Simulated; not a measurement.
# SnSbS2: a closer look at a trial structure, part 3 of 3

Aim: for this structure of SnSbS2, compute bands, density of states and charges, tighten the relaxation, compute its phonons and see how the gap depends on the level of theory.

DFT PBE, scalar-relativistic, plane waves, PAW. Earlier steps stand in the parts before.

### 8 Phonons at the zone centre

input.yaml

```yaml
crystal:
  lattice:
    - [4.1138989745, 0.0, 0.0]
    - [0.0, 4.1138989745, 0.0]
    - [0.0, 0.0, 5.8274525573]
  atoms:
    - { symbol: Sn, position: [0.0, 0.0, 0.5] }
    - { symbol: Sb, position: [0.5, 0.5, 0.0] }
    - { symbol: S, position: [0.0, 0.0, 0.0] }
    - { symbol: S, position: [0.5, 0.5, 0.5] }
basis:
  ecutwfc: 420
kpoints:
  mp_grid: { grid: [12, 12, 8] }
hamiltonian:
  xc: pbe
scf:
  occupations: { method: fermi_dirac, width: 0.15 }
output:
  eigenvalues: true
phonons:
  method: dfpt
  eigenvectors: true
```

The run is started by

```console
> dft run input.yaml --threads 1 --pin off --max-ram 2560MiB --backend cpu --events-out ev --progress --plain --runs-dir out
```

Log:

```text
Warning: RAYON_NUM_THREADS=1 ignored (pool sized by the plan → 1); use --threads N
band count auto-derived: 26 (N_el = 41.0; filled up to band 21; 25 by the electrons, moments and atoms)
zone centre: on kpoints.mp_grid the ground state, and the responses unless they are solved on pairs of k-points, stand on 245 of the mesh's 1152 k-points, reduced under 8 symmetry operations, with k and −k counted as one. Each operation leaves every solved displacement unchanged or reverses it
Engine: dft, x86_64-unknown-linux-gnu
Pseudopotentials: kind: paw
Pseudopotential: Sn, paw, valence charge 14, recommended cutoff 420 eV (normal), Sn.paw
Pseudopotential: Sb, paw, valence charge 15, recommended cutoff 420 eV (normal), Sb.paw
Pseudopotential: S, paw, valence charge 6, recommended cutoff 420 eV (normal), S.paw
Functional definition: PBE
  parameter kappa = 0.804
  parameter beta = 0.06672455060314922
  exchange = pbe_x(kappa = kappa, mu = beta*pi^2/3)
  correlation = pbe_c(beta = beta)
Crystal: 4 atoms, lattice volume = 98.625 Å³
Basis set: ecut = 420 eV, 1923 PW (Γ), exchange–correlation on 60×60×80 points (8 copies of the dense FFT grid, shifted against one another)
Bands: 26, of which v1, the nominal top of the filled ones, is band 21 counted from 1 (20 counted from 0)
Symmetry: 16 space group operations
k-points: 245 of 1152 (irreducible under 8 space group operations)
Non-local potential: Sn, projectors of the file, l = 0: 2, l = 1: 2, l = 2: 2, l = 3: 2
Non-local potential: Sb, projectors of the file, l = 0: 2, l = 1: 2, l = 2: 2, l = 3: 2
Non-local potential: S, projectors of the file, l = 0: 2, l = 1: 2, l = 2: 2
PAW form: soft (Blöchl's): semilocal exchange-correlation on the pseudo side does not see the compensation charge
PAW one-centre angular grid: Sn, 590 points (default); XC on 64 Gauss nodes
PAW one-centre angular grid: Sb, 590 points (default); XC on 64 Gauss nodes
PAW one-centre angular grid: S, 110 points (default); XC on 64 Gauss nodes
Initial density: superposition of atomic densities (neutral atoms: chi_scale 0, normalization atom), corrected by the library's trained network
Initial wavefunctions: pseudopotential atomic-orbital guess
Functional: x = pbe(κ = 0.804, μ = 0.2195149727645171), c = pbe(β = 0.06672455060314922)
SCF iter   1: F=—  HF=-14313.537173 eV  |F-HF|=—  |Δ(HF+E_count)|=         —  Δρ=9.60e-4  dr2=8.93e-4  ethr=1.77e-3  ⟨swp⟩=9.1  Hψ=71696  notcnv=0  defer=73
automatic band count: the SCF goes on with 31 bands, as 26 were too few: the levels above may hold too much charge
preconditioner: auto → Kerker (q_TF=auto, 2.357 Å⁻¹)  [metal: Δε(μ)=0.009 eV  Ē_g=10.848 eV  σ=0.150 eV  W_gap=0.01  n_scr=20 (ndim 8)  ℏωp=17.1 eV  f_vac=0.000  D(μ)=1.95/eV (n_scr^D=14)]
SCF iter   2: F=—  HF=-14313.536128 eV  |F-HF|=—  |Δ(HF+E_count)|=   1.05e-3  Δρ=5.38e-4  dr2=2.38e-4  ethr=2.18e-6  ⟨swp⟩=2.2  Hψ=14508  notcnv=0  defer=74
SCF iter   3: F=—  HF=-14313.536192 eV  |F-HF|=—  |Δ(HF+E_count)|=   6.37e-5  Δρ=2.14e-4  dr2=4.09e-5  ethr=5.81e-7  ⟨swp⟩=2.4  Hψ=12594  notcnv=0  defer=74
SCF iter   4: F=—  HF=-14313.536215 eV  |F-HF|=—  |Δ(HF+E_count)|=   2.34e-5  Δρ=6.82e-5  dr2=3.75e-6  ethr=9.97e-8  ⟨swp⟩=2.0  Hψ=9954  notcnv=0  defer=74
SCF iter   5: F=—  HF=-14313.536213 eV  |F-HF|=—  |Δ(HF+E_count)|=   1.95e-6  Δρ=1.30e-5  dr2=1.65e-7  ethr=9.14e-9  ⟨swp⟩=2.0  Hψ=12421  notcnv=0  defer=74
SCF iter   6: F=—  HF=-14313.536213 eV  |F-HF|=—  |Δ(HF+E_count)|=   7.01e-8  Δρ=3.77e-6  dr2=1.82e-8  ethr=4.02e-10  ⟨swp⟩=2.0  Hψ=11314  notcnv=0  defer=74
SCF iter   7: F=—  HF=-14313.536213 eV  |F-HF|=—  |Δ(HF+E_count)|=   1.52e-9  Δρ=1.65e-6  dr2=3.01e-9  ethr=4.43e-11  ⟨swp⟩=2.1  Hψ=10814  notcnv=0  defer=74
SCF iter   8: F=—  HF=-14313.536213 eV  |F-HF|=—  |Δ(HF+E_count)|=  4.37e-11  Δρ=4.59e-7  dr2=3.75e-10  ethr=7.34e-12  ⟨swp⟩=2.1  Hψ=12348  notcnv=0  defer=74
SCF iter   9: F=—  HF=-14313.536213 eV  |F-HF|=—  |Δ(HF+E_count)|=  6.55e-11  Δρ=1.53e-7  dr2=4.10e-11  ethr=1.00e-12  ⟨swp⟩=2.0  Hψ=11103  notcnv=0  defer=74
SCF iter  10: F=-14313.536213 eV  HF=-14313.536213 eV  |F-HF|=3.64e-12  |Δ(HF+E_count)|=  1.82e-11  Δρ=3.94e-8  dr2=2.11e-12  ethr=1.00e-12  ⟨swp⟩=11.0  Hψ=35813  notcnv=0
SCF 1 converged in 10 iterations: F = -14313.536213 eV  dr2 = 2.11e-12
DFPT response loops at Γ: preconditioner auto → Kerker (q_TF=auto, 2.357 Å⁻¹) (partly filled bands, converged f_vac=0.000); β = 1.00, the filter's whole step (`scf.mixing.beta` (0.50) is not read by the response loops under this deck's `scf.mixing.preconditioner`; to damp them name `kerker` or `kerker_dos`, under which they read `scf.mixing.beta`, and type it under 1.00, their step now; both keys bind the ground state too); Broyden in place of MSR1
the response loops of the zone centre start from zero, take more passes and end by a threshold: the memory limit or budget leaves too little room for the subspace of the ground state's own states beside the solves, or none could be made (phonons.method)
```

Wall time 8.2 min (1 thread of Intel Xeon Platinum 8259CL at 2.50GHz (Skylake/Cascade Lake), shared host).

It was stopped at the time limit.

### 9 Level of theory: PBEsol

input.yaml

```yaml
crystal:
  lattice:
    - [4.1128987829, 0.0, 0.0]
    - [0.0, 4.1128987829, 0.0]
    - [0.0, 0.0, 5.8289008407]
  atoms:
    - { symbol: Sn, position: [0.0, 0.0, 0.5] }
    - { symbol: Sb, position: [0.5, 0.5, 0.0] }
    - { symbol: S, position: [0.0, 0.0, 0.0] }
    - { symbol: S, position: [0.5, 0.5, 0.5] }
basis:
  ecutwfc: 420
kpoints:
  mp_grid: { grid: [12, 12, 8] }
  band_path:
    path:
      - [[0.0, 0.0, 0.0], [0.0, 0.5, 0.0], [0.5, 0.5, 0.0], [0.0, 0.0, 0.0], [0.0, 0.0, 0.5], [0.0, 0.5, 0.5], [0.5, 0.5, 0.5], [0.0, 0.0, 0.5]]
      - [[0.0, 0.5, 0.0], [0.0, 0.5, 0.5]]
      - [[0.5, 0.5, 0.0], [0.5, 0.5, 0.5]]
    npoints: 14
hamiltonian:
  xc: pbesol
scf:
  occupations: { method: gaussian, width: 0.1 }
  n_extra_bands: 10
output:
  forces: true
  stress: true
  eigenvalues: true
  populations: true
  dos: { projected: true, de: 0.02, nscf_kmesh: { grid: [15, 15, 10] } }
  bader: true
  write_density: true
  write_potential: true
  elf: true
  volumetric_format: npy
```

The run is started by

```console
> dft run input.yaml --threads 1 --pin off --max-ram 2560MiB --backend cpu --events-out ev --progress --plain --runs-dir out
```

Log:

```text
Warning: RAYON_NUM_THREADS=1 ignored (pool sized by the plan → 1); use --threads N
scf.n_extra_bands = 10 over 21 filled bands (N_el = 41.0): the run solves 31 bands
[... 5 set-up lines as earlier in the session ...]
Functional definition: PBEsol
  exchange = pbesol_x
  correlation = pbesol_c
Crystal: 4 atoms, lattice volume = 98.601 Å³
Basis set: ecut = 420 eV, 1923 PW (Γ), exchange–correlation on 60×60×80 points (8 copies of the dense FFT grid, shifted against one another)
Bands: 31, of which v1, the nominal top of the filled ones, is band 21 counted from 1 (20 counted from 0)
[... 2 set-up lines as earlier in the session ...]
k-points: 140 of 1152
[... 4 set-up lines as earlier in the session ...]
PAW frozen core: Sn, regenerated for the run's functional, and the local potential with it (the file was generated under x = pbe(κ = 0.804, μ = 0.2195149727645171), c = pbe(β = 0.06672455060314922))
PAW frozen core: Sb, regenerated for the run's functional, and the local potential with it (the file was generated under x = pbe(κ = 0.804, μ = 0.2195149727645171), c = pbe(β = 0.06672455060314922))
PAW frozen core: S, regenerated for the run's functional, and the local potential with it (the file was generated under x = pbe(κ = 0.804, μ = 0.2195149727645171), c = pbe(β = 0.06672455060314922))
[... 5 set-up lines as earlier in the session ...]
Functional: x = pbesol(κ = 0.804, μ = 0.12345679012345678), c = pbesol(β = 0.046)
SCF iter   1: F=—  HF=-14128.459449 eV  |F-HF|=—  |Δ(HF+E_count)|=         —  Δρ=4.95e-3  dr2=4.53e-2  ethr=1.77e-3  ⟨swp⟩=9.0  Hψ=23893  notcnv=0  defer=64
preconditioner: auto → Kerker (q_TF=auto, 2.357 Å⁻¹)  [metal: Δε(μ)=0.008 eV  Ē_g=10.764 eV  σ=0.100 eV  W_gap=0.04  n_scr=20 (ndim 8)  ℏωp=17.1 eV  f_vac=0.000  D(μ)=2.34/eV (n_scr^D=14)]
SCF iter   2: F=—  HF=-14128.447234 eV  |F-HF|=—  |Δ(HF+E_count)|=   1.22e-2  Δρ=2.15e-3  dr2=7.90e-3  ethr=1.10e-4  ⟨swp⟩=1.2  Hψ=5496  notcnv=0  defer=84
SCF iter   3: F=—  HF=-14128.445073 eV  |F-HF|=—  |Δ(HF+E_count)|=   2.16e-3  Δρ=5.44e-4  dr2=4.24e-4  ethr=1.93e-5  ⟨swp⟩=2.8  Hψ=6760  notcnv=0  defer=84
SCF iter   4: F=—  HF=-14128.445051 eV  |F-HF|=—  |Δ(HF+E_count)|=   2.25e-5  Δρ=2.23e-4  dr2=8.81e-5  ethr=1.03e-6  ⟨swp⟩=2.5  Hψ=6311  notcnv=0  defer=84
SCF iter   5: F=—  HF=-14128.445143 eV  |F-HF|=—  |Δ(HF+E_count)|=   9.24e-5  Δρ=6.12e-5  dr2=6.45e-6  ethr=2.15e-7  ⟨swp⟩=2.3  Hψ=5555  notcnv=0  defer=84
SCF iter   6: F=—  HF=-14128.445144 eV  |F-HF|=—  |Δ(HF+E_count)|=   1.22e-6  Δρ=1.39e-5  dr2=2.85e-7  ethr=1.57e-8  ⟨swp⟩=2.3  Hψ=6474  notcnv=0  defer=84
SCF iter   7: F=-14128.445144 eV  HF=-14128.445144 eV  |F-HF|=1.26e-8  |Δ(HF+E_count)|=   7.69e-8  Δρ=4.63e-6  dr2=3.14e-8  ethr=2.44e-10  ⟨swp⟩=14.6  Hψ=29895  notcnv=0
SCF 1 converged in 7 iterations: F = -14128.445144 eV  dr2 = 3.14e-8
NSCF: frozen V_eff on 129 k-points
NSCF: frozen V_eff on 216 k-points
SCF converged after 7 iterations
Free energy (F): -14128.445144 eV
Harris-Foulkes:  -14128.445144 eV  (|F-HF|=1.26e-8)
Internal energy: -14128.433607 eV  (E = F + TS)
E sigma→0 (E₀):  -14128.439376 eV
Entropy (-TS):   -0.011538 eV (-2.884 meV/atom)
Fermi energy:    8.895957 eV
--- Per-component energies (eV) ---
  E_band       = -282.056509
  E_kinetic    = 600.408737
  E_local      = -2784.391904  (includes V_loc(G=0)·N_el)
  E_nonlocal   = 389.773497
  E_hartree    = 1363.708687
  E_xc         = -708.168358
  E_vxc        = -366.657099  (∫ρ·V_xc dr)
  E_paw        = -9726.952835  (= ΣΔE_a)
  E_vpaw       = -848.607835  (= ΣTr[D̂ρ^β])
  E_aug_tail   = 0.000001  (compensation charges beyond the density's cutoff)
  E_ewald      = -3263.552027
  E_core_change = 0.740595  (= ΣΔE_core)
  E_smearing   = -0.011538  (= −TS)
  E_closure    = 0.000000  (closes the sum)
  Σ components = -14128.445144   (vs F -14128.445144, Δ=0.00e0)
--- Forces (eV/Å), atoms counted from 1 ---
  atom   1  Sn     0.00000000     0.00000000     0.00000000
  atom   2  Sb     0.00000000     0.00000000     0.00000000
  atom   3  S      0.00000000     0.00000000     0.00000000
  atom   4  S      0.00000000     0.00000000     0.00000000
  max |Σ_I F_I| component: 1.09e-28 eV/Å
--- Stress (GPa, compression-positive) ---
       -3.097127       0.000000       0.000000
        0.000000      -3.097127       0.000000
        0.000000       0.000000      -3.012145
  P = ⅓ Tr σ = -3.0688 GPa (-30.688 kbar)
--- Band table (eV; the first three rows and the last of 140) ---
  k-point 0: bands = ["-20.8025", "-20.8018", "-20.7991", "-20.7991", "-20.7923", "-13.0145", "-12.9993", "-12.9854", "-12.9854", "-12.9831", "-5.6997", "-4.1351", "0.8350", "2.4253", "3.2999", "4.2889", "4.2889", "5.7860", "5.7993", "5.7993", "11.2389", "11.8936", "11.8936", "12.0634", "13.6967", "13.6967", "13.7387", "14.1477", "14.1477", "14.1698", "16.2012"]
  k-point 1: bands = ["-20.8025", "-20.8018", "-20.7991", "-20.7991", "-20.7923", "-13.0140", "-12.9993", "-12.9854", "-12.9854", "-12.9831", "-5.6564", "-4.2080", "0.7046", "2.6064", "3.2869", "4.3316", "4.3316", "5.7362", "5.7362", "6.0988", "11.2976", "11.3945", "11.8433", "11.8433", "13.3191", "13.5525", "13.5525", "13.8961", "14.4963", "14.4963", "16.2456"]
  k-point 2: bands = ["-20.8023", "-20.8018", "-20.7992", "-20.7992", "-20.7923", "-13.0127", "-12.9993", "-12.9855", "-12.9855", "-12.9831", "-5.5310", "-4.4043", "0.5141", "2.4654", "3.9085", "4.4529", "4.4529", "5.5660", "5.5660", "6.7639", "10.1230", "11.4711", "11.7603", "11.7603", "12.3839", "13.3392", "13.3392", "13.3398", "15.2656", "15.2656", "16.3732"]
  k-point 139: bands = ["-20.8007", "-20.8007", "-20.7991", "-20.7971", "-20.7907", "-13.0148", "-12.9929", "-12.9907", "-12.9907", "-12.9683", "-4.1480", "-3.9893", "-0.5314", "1.5893", "2.9622", "2.9622", "3.4910", "3.4910", "6.8252", "7.3674", "8.7147", "10.2177", "12.2351", "12.2351", "12.7875", "12.7875", "15.2825", "15.2825", "15.8050", "15.8050", "19.1807"]
--- Löwdin populations: 4 sites ---
  site symbol       q [e]
     0     Sn     13.6014
     1     Sb     14.5740
     2      S      6.3283
     3      S      6.3461
  spilling = 0.003664 (of n_electrons = 41.000000)
--- Bader charges: 4 sites ---
  site symbol  charge [e]  shift [e]
     0     Sn      0.9839     0.0000
     1     Sb      0.7604     0.0000
     2      S     -0.8332     0.0000
     3      S     -0.9110     0.0000
  estimated error of the sums over rays = 3.0e-4 e
```

Run time: 1.8 min. Hardware: 1 thread of Intel Xeon Platinum 8259CL at 2.50GHz (Skylake/Cascade Lake), shared host; peak memory 0.77 GiB.

By site:

```
atom  Löwdin electrons  Bader charge (e)  Bader volume (Å³)
 Sn1             13.60             +0.98               22.7
 Sb2             14.57             +0.76               25.3
  S3              6.33             -0.83               24.9
  S4              6.35             -0.91               25.7
```

The Löwdin counts miss 0.15 of the 41 electrons, which the atomic orbitals do not span, so they are no charges.

bands.tsv at the labelled points (eV, zero at the Fermi level; the bands nearest the Fermi level):

| point | band 17 | band 18 | band 19 | band 20 | band 21 | band 22 | band 23 | band 24 |
| --- | --- | --- | --- | --- | --- | --- | --- | --- |
| Γ | -4.61 | -3.11 | -3.10 | -3.10 | 2.34 | 3.00 | 3.00 | 3.17 |
| X | -3.08 | -2.91 | -1.93 | -1.48 | 0.03 | 0.05 | 0.66 | 1.55 |
| M | -4.77 | -4.54 | -4.54 | -4.36 | 2.35 | 2.35 | 3.56 | 3.83 |
| Γ | -4.61 | -3.11 | -3.10 | -3.10 | 2.34 | 3.00 | 3.00 | 3.17 |
| Z | -3.68 | -3.68 | -2.84 | -2.56 | 0.61 | 1.65 | 2.81 | 2.81 |
| R | -2.78 | -2.73 | -1.27 | -1.05 | -1.05 | -0.46 | 0.17 | 0.34 |
| A | -5.41 | -5.41 | -2.07 | -1.53 | -0.18 | 1.32 | 3.34 | 3.34 |
| Z | -3.68 | -3.68 | -2.84 | -2.56 | 0.61 | 1.65 | 2.81 | 2.81 |
| X | -3.08 | -2.91 | -1.93 | -1.48 | 0.03 | 0.05 | 0.66 | 1.55 |
| R | -2.78 | -2.73 | -1.27 | -1.05 | -1.05 | -0.46 | 0.17 | 0.34 |
| M | -4.77 | -4.54 | -4.54 | -4.36 | 2.35 | 2.35 | 3.56 | 3.83 |
| A | -5.41 | -5.41 | -2.07 | -1.53 | -0.18 | 1.32 | 3.34 | 3.34 |

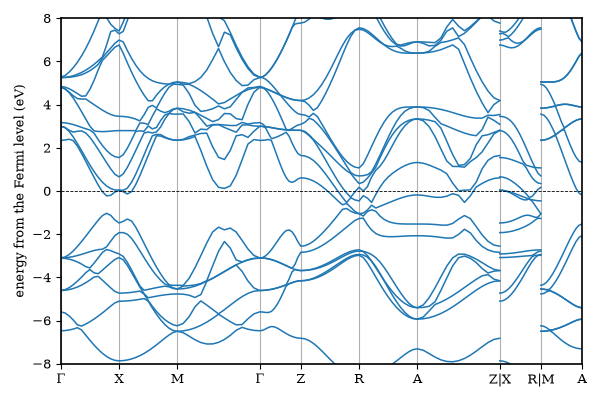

Bands along the path. Deeper bands lie below the window drawn.

States per cell in windows of 1 eV, from dos.tsv and pdos.tsv (zero at the Fermi level):

```
from  to  total  Sn 5s  Sn 5p  Sb 5p  S 3p
  -8  -7   1.35   0.80   0.04   0.01  0.40
  -7  -6   0.50   0.16   0.04   0.07  0.18
  -6  -5   1.52   0.06   0.18   0.41  0.82
  -5  -4   2.95   0.04   0.39   0.55  1.88
  -4  -3   3.55   0.06   0.36   0.38  2.62
  -3  -2   2.17   0.10   0.14   0.19  1.52
  -2  -1   1.49   0.29   0.14   0.13  0.82
  -1   0   1.08   0.05   0.10   0.60  0.20
   0   1   1.84   0.02   0.34   0.96  0.32
   1   2   2.59   0.02   1.06   0.76  0.51
   2   3   3.57   0.03   0.94   1.08  0.91
   3   4   2.83   0.02   1.05   0.35  0.78
   4   5   1.38   0.00   0.41   0.06  0.23
   5   6   1.67   0.00   0.20   0.03  0.09
```

A further 26 or so states lie below the table's range.

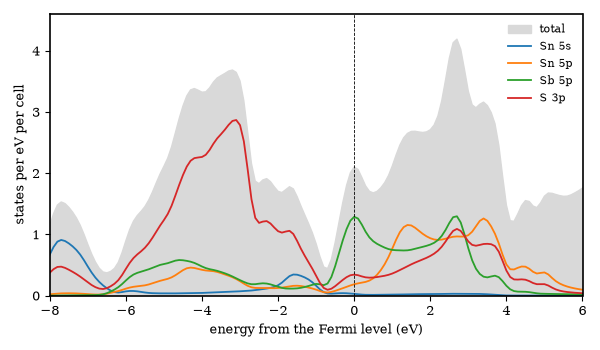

Total and projected density of states, smoothed over about 0.40 eV.

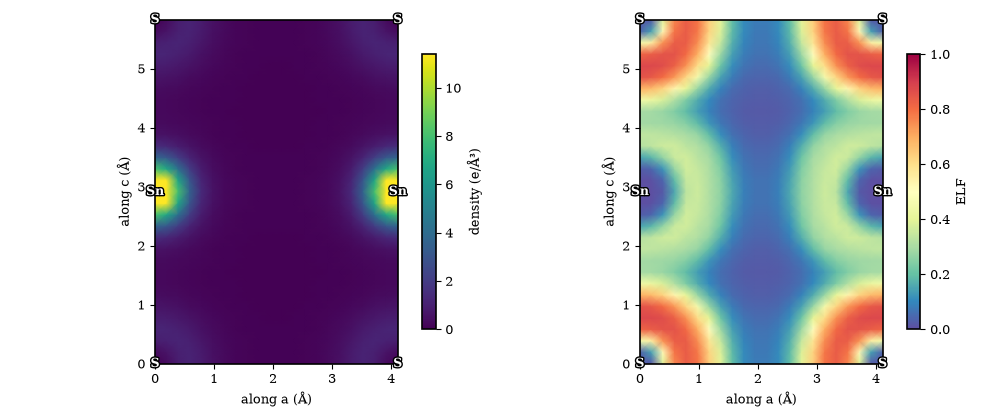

Density (left) and ELF (right) in a lattice plane of the grid's cell (edges 4.11 and 5.83 Å, at 0.000 of the third edge), which holds Sn and S. Only atoms in the plane are labelled; the density scale stops at 11.40 e/Å³. Both are smooth fields of the valence electrons: close to the nuclei they are not physical.

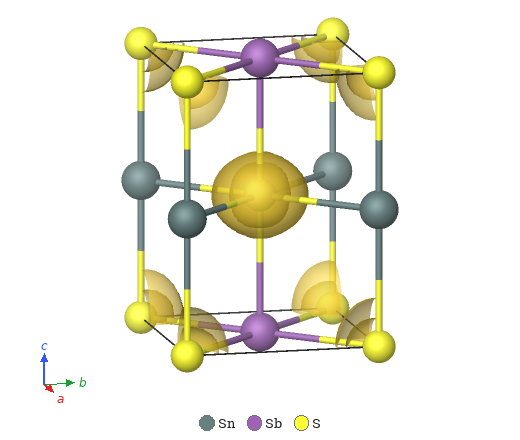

Surface of ELF = 0.82, drawn in one cell.

The highest ELF values outside the cores: 0.88 in the shell around S, 0.8 Å from S.

### 10 Comparison of the levels of theory

```
 level  gap (eV)  pressure (GPa)  CPU time  against the first
   PBE      0.00             0.0      98 s                × 1
PBEsol      0.00            -3.1   1.8 min              × 1.1
```

All at the geometry relaxed with the first.

### 11 What came out

This closing draws on all 3 parts.

| quantity | value |
| --- | --- |
| gap | none (metal) |
| states at the Fermi level | 2.24 per eV per cell |
| Bader charges | Sn +1.01, Sb +0.78, S -0.94 to -0.86 e |
| gap (PBEsol) | none (metal) |
| states at the Fermi level (PBEsol) | 2.22 per eV per cell |
| Bader charges (PBEsol) | Sn +0.98, Sb +0.76, S -0.91 to -0.83 e |

Bands cross the Fermi level: a metal at this level of theory. Of the projected weight within 0.25 eV of the Fermi level, the largest part is Sb 5p (64 %) and S 3p (16 %). Bader charges reach 1.0 e, so charge transfer in this metal is strong. All levels find a metal. At this fixed cell PBEsol gives -3.1 GPa, so it would relax to a smaller volume. These runs have no spin-orbit coupling; with Sb it would split and shift bands. Spin polarisation is off in the runs that give these values; a magnetic solution could lie lower.
